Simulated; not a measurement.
A series of calculations on BAsH₄O

Part 1: Relaxation

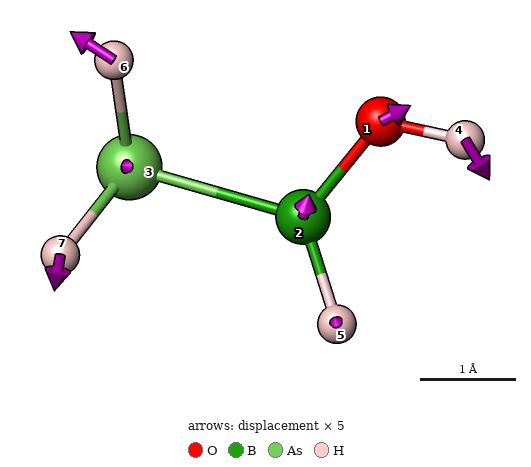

A relaxation of BAsH4O. The starting structure is drawn; purple arrows show the displacements, magnified 5 times. The two geometries are superimposed by the best rigid fit.

Style: ball-and-stick. Shown from a free direction.

The run was meant to prepare an end point of a later path (torsion) calculation, from a guessed geometry; whether the relaxed structure still is that end point isn't judged here.

Method: RKS B3LYP/def2-SVP.

Input file:
```yaml
crystal:
  periodic: [false, false, false]
  atoms:
    - { symbol: O, position_ang: [-1.44196, 0.08348, -0.33286] }
    - { symbol: B, position_ang: [-0.20235, -0.39163, -0.43875] }
    - { symbol: As, position_ang: [0.95036, -0.25472, 1.22326] }
    - { symbol: H, position_ang: [-2.04038, 0.00806, -1.07832] }
    - { symbol: H, position_ang: [0.17371, -0.91179, -1.43582] }
    - { symbol: H, position_ang: [0.45168, 1.11186, 1.58011] }
    - { symbol: H, position_ang: [2.10895, 0.35475, 0.48237] }
basis:
  gaussian: { orbitals: def2-SVP }
hamiltonian:
  xc: b3lyp
relax:
  f_tol: 0.015
  max_steps: 40
output:
  orbitals: {}
```

Run as
```bash
dft run input.yaml --threads 1 --pin off --max-ram 2048MiB --backend cpu --events-out ev --progress --plain --runs-dir out
```

Atoms of which element are displaced furthest, and by how much?

Answer. Hydrogen: up to 0.11 Å, against 0.08 Å for oxygen.

What happened in the run?

Answer. The largest move after the best rigid fit is that of H6, 0.11 Å. Largest moves by element: H 0.11 Å, O 0.08 Å, B 0.06 Å, As 0.03 Å. Among the contacts that change: As3–H6 1.498 → 1.526 Å, B2–H5 1.186 → 1.213 Å, B2–As3 2.027 → 2.048 Å, O1–B2 1.332 → 1.349 Å. Among the angles between lasting bonds that change: B2–O1–H4 119.4° → 113.8°, H6–As3–H7 90.2° → 94.6°, O1–B2–As3 116.1° → 119.3°. After 6 geometry steps the energy has fallen by 0.070 eV. The largest force component goes from 0.69 to 0.014 eV/Å.

Part 2: Relaxation

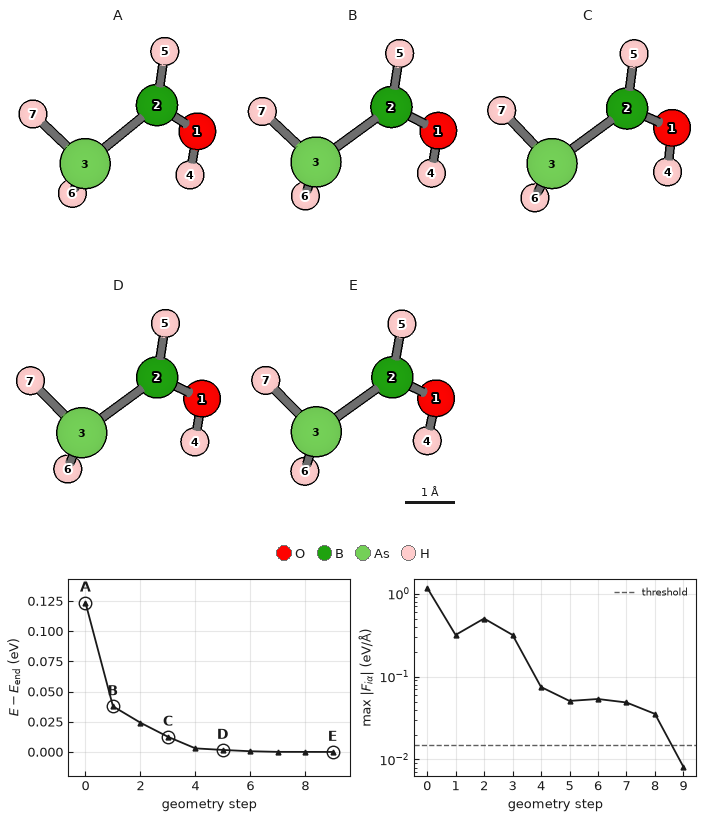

Frames of a relaxation of BAsH$_{4}$O, marked on the history of the run. A ball-and-stick model, seen at a tilt.

The run was meant to prepare an end point of a later path (torsion) calculation, from a guessed geometry; whether the relaxed structure still is that end point isn't judged here.

Theory: RKS B3LYP/def2-SVP. Settings: no spin polarisation; force threshold 0.015 eV/Å; at most 40 steps.

Question: What happens along the run?

Answer: After 9 geometry steps the energy has fallen by 0.124 eV. The largest force component goes from 1.2 to 0.0081 eV/Å. The largest move after the best rigid fit is that of H6, 0.20 Å. Largest moves by element: H 0.20 Å, O 0.10 Å, As 0.10 Å, B 0.05 Å. Some distances before and after: As3–H6 1.498 → 1.533 Å, B2–As3 2.027 → 2.062 Å, B2–H5 1.186 → 1.208 Å, O1–B2 1.332 → 1.348 Å. Bond angles that change, for instance: O1–B2–As3 116.1° → 125.0°, O1–B2–H5 121.2° → 116.3°, B2–O1–H4 119.4° → 115.0°. From step 0 to 1: H7 moves most (0.16 Å), energy −0.086 eV. From step 1 to 3: H atoms move most (0.13 Å), energy −0.025 eV. From step 3 to 5: H6 moves most (0.06 Å), energy −0.011 eV. From step 5 to 9: H7 moves most (0.08 Å), energy −0.002 eV.

Part 3: Path

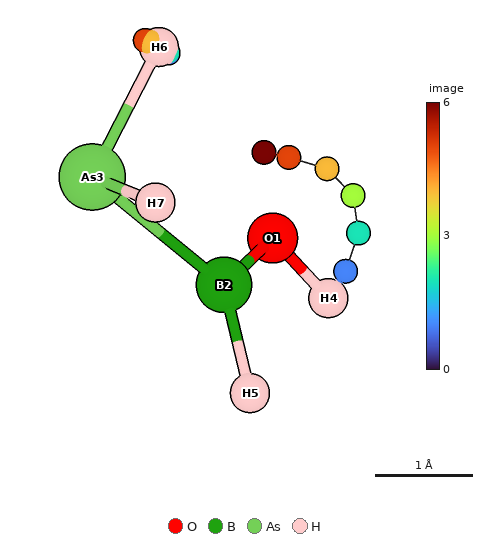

A nudged-elastic-band calculation for BAsH$_{4}$O. Images are numbered from 0 (start) to 6 (end). The start is drawn whole; smaller spheres mark the moving atoms (H) in the later images, joined by lines and coloured by the number of the image. The picture is a ball-and-stick view, seen from a free direction.

All numbers below come from RKS B3LYP/def2-SVP.

Input
```yaml
crystal:
  periodic: [false, false, false]
  atoms:
    - { symbol: O, position_ang: [-1.514965, 0.089897, -0.348942] }
    - { symbol: B, position_ang: [-0.24027, -0.346005, -0.428237] }
    - { symbol: As, position_ang: [0.962274, -0.231044, 1.225657] }
    - { symbol: H, position_ang: [-2.032739, -0.071842, -1.149214] }
    - { symbol: H, position_ang: [0.170806, -0.890559, -1.430922] }
    - { symbol: H, position_ang: [0.490629, 1.147104, 1.681543] }
    - { symbol: H, position_ang: [2.164275, 0.302458, 0.450106] }
basis:
  gaussian: { orbitals: def2-SVP }
hamiltonian:
  xc: b3lyp
neb:
  order_check: false
  images: 5
  f_tol: 0.05
  max_iterations: 53
  initial_path: idpp
  final_atoms:
    - { symbol: O, position_ang: [-1.42784139, -0.08265664, -0.86556589] }
    - { symbol: B, position_ang: [-0.16885166, -0.49885667, -0.62546041] }
    - { symbol: As, position_ang: [0.84286563, -0.23762168, 1.15187609] }
    - { symbol: H, position_ang: [-1.82516893, 0.44467766, -0.1596713] }
    - { symbol: H, position_ang: [0.35680226, -1.14566201, -1.500429] }
    - { symbol: H, position_ang: [0.1822062, 1.09466518, 1.5236407] }
    - { symbol: H, position_ang: [2.03999789, 0.42546317, 0.4756008] }
```

Launched with:
```bash
dft run input.yaml --threads 1 --pin off --max-ram 2048MiB --backend cpu --events-out ev --progress --plain --runs-dir out
```

Describe the path and its energy.

The motion is a rotation about the O1–B2 bond by about 180°. No bond forms or breaks between the ends. Bond angles that change up to the highest image, for instance: B2–O1–H4 113.8° → 125.0°, O1–B2–As3 119.3° → 121.4°. The energy climbs by 55.6 kJ/mol to image 3 and then falls by 53.9 kJ/mol, so the end point sits at +1.7 kJ/mol. The band is converged. At the top, the vibrational analysis gives one imaginary mode (793i cm⁻¹), as a transition state must have.

Wall-clock times: B3LYP/def2-SVP relaxation (2 runs, 7 atoms), 29 to 45 s each; B3LYP/def2-SVP vibrational analysis, 88 s; B3LYP/def2-SVP path search (7 atoms), 5.3 min. They ran on one thread of Intel Xeon Platinum 8488C (Sapphire Rapids). Each time covers all that its run computed. The hosts were shared with other jobs. The program was a development build.
